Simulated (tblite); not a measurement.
## C$_{7}$H$_{9}$ClO: geometry relaxation

The run: geometry relaxation of C$_{7}$H$_{9}$ClO. Method and program: GFN2-xTB geometry optimisation, gas phase (tblite 0.8.0).

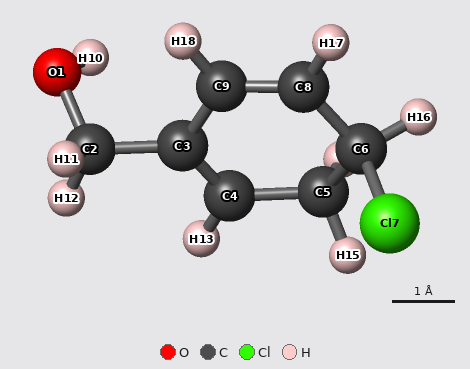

Fig. 1: The structure as given in the input (ball-and-stick view, seen at a tilt; atoms are numbered from 1 in the order of the input).

**Input**
```
{"job": {"xc": "GFN2-xTB", "basis": "xTB", "kind": "relax"}, "charge": 0, "multiplicity": 1}
O      2.987800     0.276800     0.831700
C      2.212400     0.632700    -0.326900
C      0.793000     0.199900    -0.127900
C      0.194600    -0.727800    -0.904000
C     -1.241500    -1.156200    -0.696300
C     -2.100400    -0.171000     0.120600
Cl    -3.018400     0.922900    -0.966000
C     -1.287200     0.697400     1.060900
C      0.038400     0.844900     0.933800
H      2.719900    -0.628900     1.076100
H      2.284300     1.708800    -0.468300
H      2.672400     0.139700    -1.183400
H      0.747500    -1.235600    -1.672100
H     -1.218800    -2.124700    -0.190800
H     -1.701400    -1.332400    -1.680600
H     -2.843100    -0.735200     0.704500
H     -1.825100     1.213200     1.852300
H      0.576600     1.481800     1.624800
```

The first line tells a small driver script what to run in tblite; the rest is the geometry in Å.

Command:
```bash
OMP_NUM_THREADS=1 python <driver script> task.json out
```

**Log**
```
step      E/eV     max force
  0    -766.00536    1.041
  1    -766.04905    0.689
  2    -766.06865    0.380
  3    -766.07974    0.262
  4    -766.08850    0.209
  5    -766.09225    0.172
  6    -766.09581    0.143
  7    -766.09802    0.109
  8    -766.10008    0.130
  9    -766.10194    0.106
 10    -766.10357    0.109
 11    -766.10510    0.105
 12    -766.10680    0.130
 13    -766.10854    0.140
 14    -766.11004    0.088
 15    -766.11117    0.090
 16    -766.11210    0.070
 17    -766.11307    0.099
 18    -766.11396    0.079
 19    -766.11460    0.052
 20    -766.11502    0.051
 21    -766.11536    0.066
 22    -766.11574    0.070
 23    -766.11626    0.056
 24    -766.11692    0.061
 25    -766.11766    0.059
 26    -766.11843    0.066
 27    -766.11921    0.064
 28    -766.12004    0.086
 29    -766.12093    0.092
 30    -766.12182    0.079
 31    -766.12269    0.067
 32    -766.12359    0.071
 33    -766.12460    0.085
 34    -766.12574    0.114
 35    -766.12702    0.129
 36    -766.12831    0.119
 37    -766.12955    0.082
 38    -766.13060    0.070
 39    -766.13119    0.063
 40    -766.13165    0.051
 41    -766.13212    0.046
 42    -766.13253    0.040
 43    -766.13253    0.040
 44    -766.13269    0.039
 45    -766.13298    0.035
 46    -766.13310    0.032
 47    -766.13339    0.040
 48    -766.13355    0.039
 49    -766.13368    0.023
 50    -766.13378    0.024
 51    -766.13386    0.030
 52    -766.13392    0.021
 53    -766.13396    0.015
 54    -766.13400    0.017
 55    -766.13404    0.017
 56    -766.13407    0.015
 57    -766.13410    0.013
 58    -766.13414    0.013
 59    -766.13417    0.013
 60    -766.13419    0.012
 61    -766.13421    0.010
 62    -766.13423    0.010
 63    -766.13425    0.012
 64    -766.13427    0.010
 65    -766.13428    0.008
 66    -766.13429    0.008
 67    -766.13431    0.010
 68    -766.13433    0.011
 69    -766.13434    0.009
 70    -766.13435    0.007
 71    -766.13436    0.008
 72    -766.13437    0.007
 73    -766.13438    0.009
 74    -766.13438    0.007
 75    -766.13439    0.008
 76    -766.13440    0.009
 77    -766.13441    0.006
 78    -766.13441    0.006
 79    -766.13442    0.008
 80    -766.13443    0.008
 81    -766.13444    0.008
 82    -766.13445    0.010
 83    -766.13446    0.009
 84    -766.13447    0.007
 85    -766.13448    0.007
 86    -766.13449    0.009
 87    -766.13450    0.009
 88    -766.13451    0.006
 89    -766.13451    0.005
 90    -766.13452    0.006
 91    -766.13452    0.007
 92    -766.13453    0.006
 93    -766.13453    0.004
 94    -766.13453    0.004
```

**Trajectory as extended XYZ (Å, eV, eV/Å), 12 frames, from step=0 to step=94**
```
18
Properties=species:S:1:pos:R:3:forces:R:3 step=0 energy=-766.00536
O     2.9878    0.2768    0.8317   -0.4160  -0.0890  -0.1940
C     2.2124    0.6327   -0.3269    0.4440  -0.5890   0.6900
C     0.7930    0.1999   -0.1279   -0.7570  -0.2820  -0.6560
C     0.1946   -0.7278   -0.9040   -0.1740   0.5760   0.7300
C    -1.2415   -1.1562   -0.6963    0.3210   0.2310  -0.2410
C    -2.1004   -0.1710    0.1206    0.7240  -0.1440   0.6400
Cl   -3.0184    0.9229   -0.9660   -0.0910   0.0890  -0.1100
C    -1.2872    0.6974    1.0609    0.1190  -0.3550  -0.1810
C     0.0384    0.8449    0.9338   -0.4520   0.0580   0.0190
H     2.7199   -0.6289    1.0761    0.2520   0.4940  -0.0930
H     2.2843    1.7088   -0.4683    0.0640   0.1120   0.2060
H     2.6724    0.1397   -1.1834   -0.0920  -0.0880  -0.3480
H     0.7475   -1.2356   -1.6721    0.0090  -0.0640  -0.1940
H    -1.2188   -2.1247   -0.1908   -0.0660  -0.0430   0.1220
H    -1.7014   -1.3324   -1.6806    0.0580   0.0990   0.2530
H    -2.8431   -0.7352    0.7045   -0.0030   0.2160  -0.2390
H    -1.8251    1.2132    1.8523    0.0310  -0.1450  -0.2790
H     0.5766    1.4818    1.6248    0.0290  -0.0770  -0.1230
18
Properties=species:S:1:pos:R:3:forces:R:3 step=8 energy=-766.10008
O     2.9616    0.2938    0.8382    0.0620   0.0090   0.0530
C     2.2141    0.6097   -0.3163   -0.0230   0.0230   0.0150
C     0.7717    0.2182   -0.1545   -0.0570   0.0180   0.0270
C     0.1846   -0.7173   -0.9020   -0.0110  -0.0230  -0.0250
C    -1.2285   -1.1559   -0.6868   -0.0280  -0.0100   0.0020
C    -2.0703   -0.1840    0.1389    0.0640  -0.0790   0.0810
Cl   -2.9989    0.9263   -0.9628    0.0380   0.0870  -0.0630
C    -1.2795    0.6674    1.0685   -0.0460   0.0390  -0.0070
C     0.0308    0.8586    0.9174   -0.0510  -0.0160   0.0330
H     2.7647   -0.6149    1.0896    0.0540  -0.0310  -0.0100
H     2.3018    1.6941   -0.4273    0.0190   0.0040  -0.0440
H     2.6405    0.1244   -1.2065    0.0180  -0.0020   0.0240
H     0.7301   -1.2267   -1.6841   -0.0270   0.0170  -0.0240
H    -1.2159   -2.1277   -0.1760    0.0210   0.0410  -0.0120
H    -1.7052   -1.3126   -1.6559   -0.0300  -0.0570  -0.0120
H    -2.8547   -0.7196    0.6775   -0.0170  -0.0080  -0.0080
H    -1.8413    1.1885    1.8294    0.0230  -0.0370   0.0330
H     0.5860    1.4841    1.6011   -0.0090   0.0290  -0.0630
18
Properties=species:S:1:pos:R:3:forces:R:3 step=17 energy=-766.11307
O     2.9582    0.3085    0.8566   -0.0100   0.0130   0.0240
C     2.2100    0.6050   -0.3033   -0.0340   0.0250  -0.0530
C     0.7596    0.2206   -0.1548   -0.0160   0.0120  -0.0150
C     0.1697   -0.7053   -0.9147    0.0200  -0.0140   0.0080
C    -1.2361   -1.1608   -0.6839    0.0050  -0.0240   0.0050
C    -2.0748   -0.1896    0.1421    0.0500  -0.0750   0.0410
Cl   -2.9322    0.9632   -0.9771   -0.0180   0.0530  -0.0310
C    -1.2892    0.6489    1.0871    0.0100   0.0340  -0.0370
C     0.0151    0.8627    0.9134    0.0250  -0.0170   0.0270
H     2.8360   -0.6214    1.0757    0.0120  -0.0210  -0.0130
H     2.3084    1.6863   -0.4349   -0.0250   0.0070  -0.0090
H     2.6410    0.1072   -1.1834    0.0140  -0.0240  -0.0020
H     0.7080   -1.2054   -1.7074    0.0100   0.0030   0.0010
H    -1.1957   -2.1270   -0.1637    0.0010   0.0410   0.0400
H    -1.7298   -1.3466   -1.6401    0.0040   0.0060  -0.0060
H    -2.8814   -0.7175    0.6536   -0.0460   0.0170  -0.0220
H    -1.8474    1.1580    1.8589    0.0140  -0.0240  -0.0080
H     0.5717    1.5195    1.5640   -0.0160  -0.0120   0.0500
18
Properties=species:S:1:pos:R:3:forces:R:3 step=25 energy=-766.11766
O     2.9392    0.3229    0.8638    0.0340   0.0170   0.0140
C     2.2023    0.6079   -0.3063    0.0090   0.0220  -0.0370
C     0.7537    0.2248   -0.1578    0.0010  -0.0390   0.0230
C     0.1693   -0.7070   -0.9140   -0.0340   0.0190  -0.0250
C    -1.2345   -1.1670   -0.6762   -0.0300   0.0110   0.0120
C    -2.0768   -0.1862    0.1329    0.0270  -0.0110   0.0370
Cl   -2.8979    0.9933   -0.9907    0.0080   0.0090  -0.0550
C    -1.2911    0.6386    1.0881   -0.0030   0.0070   0.0300
C     0.0136    0.8534    0.9211   -0.0070   0.0010   0.0020
H     2.8718   -0.6206    1.0482   -0.0040   0.0170   0.0050
H     2.2978    1.6859   -0.4574    0.0010   0.0440   0.0370
H     2.6432    0.0991   -1.1733    0.0000  -0.0350  -0.0480
H     0.7071   -1.1963   -1.7140   -0.0050  -0.0100   0.0190
H    -1.1871   -2.1169   -0.1267   -0.0190   0.0270  -0.0220
H    -1.7299   -1.3679   -1.6282    0.0150  -0.0450   0.0050
H    -2.9065   -0.6980    0.6247    0.0110   0.0050  -0.0180
H    -1.8448    1.1349    1.8698   -0.0260   0.0040   0.0130
H     0.5619    1.5054    1.5842    0.0210  -0.0410   0.0070
18
Properties=species:S:1:pos:R:3:forces:R:3 step=34 energy=-766.12574
O     2.9446    0.3640    0.8432    0.0370  -0.0340   0.0480
C     2.1872    0.6204   -0.3191    0.0040   0.0250  -0.0110
C     0.7428    0.2221   -0.1522    0.0260  -0.1000   0.0480
C     0.1575   -0.7050   -0.9144   -0.0240  -0.0210  -0.0050
C    -1.2408   -1.1726   -0.6594   -0.0220  -0.0220   0.0330
C    -2.0847   -0.1594    0.1047    0.0500  -0.0370   0.0390
Cl   -2.8011    1.0409   -1.0628    0.0080   0.0260  -0.0300
C    -1.3003    0.6233    1.1011    0.0040  -0.0130   0.0020
C     0.0114    0.8164    0.9541   -0.0080   0.0080  -0.0500
H     2.9311   -0.5839    1.0149   -0.0080   0.0040   0.0360
H     2.2715    1.6984   -0.4763   -0.0300   0.0370  -0.0330
H     2.6243    0.1002   -1.1823   -0.0240   0.0320  -0.0490
H     0.6925   -1.1960   -1.7151   -0.0050   0.0330  -0.0050
H    -1.1858   -2.0874   -0.0542    0.0070  -0.0020  -0.0050
H    -1.7318   -1.4415   -1.5972    0.0040   0.0410   0.0250
H    -2.9529   -0.6449    0.5575    0.0270   0.0480  -0.0200
H    -1.8563    1.0941    1.8978    0.0100  -0.0030  -0.0090
H     0.5819    1.4173    1.6480   -0.0560  -0.0210  -0.0150
18
Properties=species:S:1:pos:R:3:forces:R:3 step=42 energy=-766.13253
O     2.9740    0.3926    0.8123    0.0080  -0.0020   0.0170
C     2.1770    0.6281   -0.3285   -0.0210   0.0110  -0.0050
C     0.7473    0.1925   -0.1329   -0.0320  -0.0220   0.0020
C     0.1536   -0.7192   -0.9070   -0.0300  -0.0210  -0.0070
C    -1.2441   -1.1843   -0.6386   -0.0290  -0.0180   0.0080
C    -2.0828   -0.1407    0.0857    0.0140  -0.0260   0.0120
Cl   -2.7048    1.0734   -1.1263    0.0310   0.0110   0.0230
C    -1.3027    0.6091    1.1071   -0.0060  -0.0190   0.0050
C     0.0148    0.7722    0.9803   -0.0050   0.0220   0.0040
H     2.9575   -0.5489    1.0179   -0.0160   0.0130  -0.0180
H     2.2193    1.7094   -0.4877   -0.0010   0.0150   0.0040
H     2.6007    0.1295   -1.2119    0.0070  -0.0030   0.0050
H     0.6764   -1.1881   -1.7278    0.0030   0.0020   0.0000
H    -1.1892   -2.0776   -0.0018   -0.0140   0.0080  -0.0070
H    -1.7401   -1.4773   -1.5654    0.0290   0.0030  -0.0050
H    -2.9878   -0.5840    0.5061    0.0250   0.0010  -0.0200
H    -1.8570    1.0713    1.9097    0.0070   0.0170  -0.0190
H     0.5791    1.3484    1.6971    0.0290   0.0090   0.0030
18
Properties=species:S:1:pos:R:3:forces:R:3 step=51 energy=-766.13386
O     2.9677    0.3951    0.8137    0.0040  -0.0060   0.0060
C     2.1725    0.6306   -0.3288   -0.0030   0.0020   0.0020
C     0.7446    0.1903   -0.1326   -0.0150  -0.0260  -0.0020
C     0.1527   -0.7240   -0.9048   -0.0070  -0.0080  -0.0010
C    -1.2448   -1.1896   -0.6386   -0.0070   0.0030   0.0080
C    -2.0789   -0.1447    0.0882    0.0060   0.0010   0.0030
Cl   -2.6884    1.0817   -1.1170    0.0090   0.0030  -0.0020
C    -1.3003    0.6057    1.1111   -0.0080  -0.0060   0.0000
C     0.0165    0.7725    0.9819    0.0000   0.0050  -0.0020
H     2.9509   -0.5475    1.0129   -0.0020   0.0050   0.0050
H     2.2130    1.7121   -0.4867   -0.0040   0.0100  -0.0050
H     2.5998    0.1311   -1.2097    0.0030   0.0080  -0.0100
H     0.6753   -1.1886   -1.7279    0.0090  -0.0050  -0.0020
H    -1.1972   -2.0839   -0.0032    0.0050  -0.0020  -0.0120
H    -1.7351   -1.4783   -1.5700    0.0020   0.0100   0.0160
H    -2.9861   -0.5872    0.5029    0.0050   0.0110  -0.0030
H    -1.8578    1.0795    1.9046    0.0090  -0.0080  -0.0020
H     0.5866    1.3517    1.6923   -0.0070   0.0040   0.0010
18
Properties=species:S:1:pos:R:3:forces:R:3 step=59 energy=-766.13417
O     2.9667    0.3965    0.8127    0.0070  -0.0020   0.0040
C     2.1704    0.6312   -0.3293    0.0050   0.0040  -0.0010
C     0.7443    0.1864   -0.1325   -0.0060  -0.0020  -0.0010
C     0.1531   -0.7287   -0.9043   -0.0070  -0.0020   0.0000
C    -1.2452   -1.1920   -0.6378   -0.0060   0.0060   0.0020
C    -2.0766   -0.1453    0.0894   -0.0020   0.0010   0.0000
Cl   -2.6770    1.0859   -1.1165    0.0050  -0.0030  -0.0040
C    -1.2989    0.6036    1.1130   -0.0070  -0.0020   0.0000
C     0.0172    0.7713    0.9813    0.0020   0.0030   0.0030
H     2.9473   -0.5454    1.0150   -0.0010   0.0050   0.0010
H     2.2062    1.7131   -0.4859   -0.0010   0.0130   0.0020
H     2.6000    0.1370   -1.2120    0.0010  -0.0070  -0.0080
H     0.6771   -1.1936   -1.7268   -0.0020  -0.0050   0.0050
H    -1.1980   -2.0891   -0.0063   -0.0070   0.0060  -0.0050
H    -1.7383   -1.4750   -1.5691    0.0070  -0.0040   0.0040
H    -2.9870   -0.5828    0.5015   -0.0020  -0.0020  -0.0030
H    -1.8556    1.0786    1.9062    0.0040  -0.0080   0.0000
H     0.5856    1.3544    1.6898    0.0090  -0.0030   0.0000
18
Properties=species:S:1:pos:R:3:forces:R:3 step=68 energy=-766.13433
O     2.9681    0.3994    0.8100    0.0000  -0.0010   0.0050
C     2.1694    0.6333   -0.3306    0.0030   0.0020  -0.0030
C     0.7441    0.1860   -0.1331   -0.0060  -0.0020  -0.0010
C     0.1529   -0.7314   -0.9022   -0.0020  -0.0050   0.0000
C    -1.2464   -1.1923   -0.6368   -0.0030  -0.0010   0.0000
C    -2.0765   -0.1439    0.0888    0.0010   0.0020  -0.0020
Cl   -2.6677    1.0886   -1.1205    0.0020  -0.0020   0.0050
C    -1.2980    0.6016    1.1145   -0.0060  -0.0010   0.0010
C     0.0178    0.7704    0.9813    0.0000   0.0020   0.0050
H     2.9447   -0.5414    1.0170    0.0000   0.0020  -0.0030
H     2.2029    1.7156   -0.4854   -0.0020   0.0080  -0.0020
H     2.5986    0.1411   -1.2146    0.0040  -0.0080  -0.0070
H     0.6765   -1.2008   -1.7221    0.0050   0.0000  -0.0010
H    -1.2033   -2.0904   -0.0068    0.0020   0.0040   0.0040
H    -1.7380   -1.4744   -1.5692    0.0010   0.0000   0.0000
H    -2.9895   -0.5790    0.4980    0.0000   0.0050  -0.0040
H    -1.8534    1.0722    1.9111    0.0010  -0.0020  -0.0020
H     0.5888    1.3518    1.6890   -0.0020  -0.0010   0.0070
18
Properties=species:S:1:pos:R:3:forces:R:3 step=76 energy=-766.13440
O     2.9670    0.4022    0.8082    0.0070   0.0000   0.0050
C     2.1685    0.6346   -0.3328    0.0020  -0.0010   0.0040
C     0.7439    0.1860   -0.1333   -0.0060  -0.0010   0.0020
C     0.1535   -0.7334   -0.9005   -0.0040   0.0000  -0.0010
C    -1.2465   -1.1927   -0.6361   -0.0030  -0.0010   0.0000
C    -2.0761   -0.1425    0.0874   -0.0010   0.0010  -0.0030
Cl   -2.6620    1.0919   -1.1221    0.0040   0.0010   0.0000
C    -1.2978    0.6000    1.1154   -0.0060  -0.0010   0.0000
C     0.0180    0.7690    0.9825   -0.0020   0.0000   0.0040
H     2.9440   -0.5386    1.0154    0.0020   0.0020  -0.0010
H     2.2008    1.7170   -0.4884   -0.0010   0.0010  -0.0040
H     2.5981    0.1411   -1.2161   -0.0010  -0.0010  -0.0030
H     0.6785   -1.2040   -1.7191   -0.0020   0.0020  -0.0010
H    -1.2059   -2.0894   -0.0041    0.0040   0.0000   0.0000
H    -1.7368   -1.4751   -1.5689   -0.0010  -0.0020   0.0010
H    -2.9915   -0.5748    0.4940    0.0020  -0.0010  -0.0010
H    -1.8532    1.0677    1.9136    0.0020   0.0010  -0.0010
H     0.5886    1.3474    1.6931    0.0030  -0.0010  -0.0010
18
Properties=species:S:1:pos:R:3:forces:R:3 step=85 energy=-766.13448
O     2.9689    0.4068    0.8054    0.0030   0.0020   0.0060
C     2.1666    0.6349   -0.3338    0.0030  -0.0030   0.0030
C     0.7429    0.1846   -0.1309   -0.0060   0.0020  -0.0030
C     0.1527   -0.7337   -0.8997   -0.0030   0.0000  -0.0030
C    -1.2471   -1.1934   -0.6351   -0.0010   0.0010   0.0040
C    -2.0761   -0.1407    0.0853   -0.0010   0.0020  -0.0020
Cl   -2.6500    1.0975   -1.1261    0.0010  -0.0040   0.0000
C    -1.2991    0.5982    1.1172   -0.0020  -0.0070   0.0000
C     0.0172    0.7654    0.9861    0.0010   0.0000   0.0020
H     2.9490   -0.5336    1.0145    0.0010   0.0050  -0.0020
H     2.1969    1.7168   -0.4940   -0.0010  -0.0030   0.0040
H     2.5944    0.1392   -1.2167    0.0020  -0.0010  -0.0060
H     0.6778   -1.2033   -1.7186    0.0000   0.0020  -0.0050
H    -1.2045   -2.0879   -0.0002   -0.0060  -0.0010   0.0020
H    -1.7377   -1.4792   -1.5670    0.0040   0.0020   0.0050
H    -2.9948   -0.5703    0.4872    0.0010   0.0030   0.0000
H    -1.8549    1.0642    1.9163    0.0040  -0.0020  -0.0060
H     0.5888    1.3407    1.6984    0.0000   0.0010   0.0010
18
Properties=species:S:1:pos:R:3:forces:R:3 step=94 energy=-766.13453
O     2.9699    0.4111    0.8046    0.0000   0.0010   0.0020
C     2.1658    0.6347   -0.3342    0.0000  -0.0010   0.0010
C     0.7427    0.1828   -0.1298   -0.0030   0.0000  -0.0020
C     0.1515   -0.7340   -0.8997    0.0000  -0.0020  -0.0010
C    -1.2478   -1.1945   -0.6337   -0.0010   0.0010   0.0000
C    -2.0762   -0.1397    0.0839   -0.0010   0.0020  -0.0010
Cl   -2.6417    1.0999   -1.1299   -0.0010  -0.0010   0.0010
C    -1.2992    0.5960    1.1179   -0.0010   0.0010   0.0010
C     0.0175    0.7619    0.9884    0.0000   0.0000   0.0010
H     2.9544   -0.5291    1.0146    0.0000   0.0010  -0.0010
H     2.1938    1.7164   -0.4962   -0.0010  -0.0010   0.0010
H     2.5933    0.1382   -1.2170    0.0030   0.0010   0.0000
H     0.6753   -1.2004   -1.7212    0.0000  -0.0030  -0.0020
H    -1.2064   -2.0873    0.0039    0.0010   0.0010  -0.0020
H    -1.7380   -1.4821   -1.5650    0.0000  -0.0010   0.0010
H    -2.9975   -0.5658    0.4831    0.0000   0.0000   0.0000
H    -1.8549    1.0618    1.9168    0.0000   0.0010   0.0000
H     0.5887    1.3362    1.7018    0.0020  -0.0010   0.0010
```

**Summary**

```csv
quantity,value
outcome,converged
total energy,−766.1345 eV
hardware,"1 CPU thread, shared host"
wall time,0.85 s
peak memory,0.19 GiB
```

Hardware: one thread of AMD EPYC 7B13. The machine was shared with other jobs.
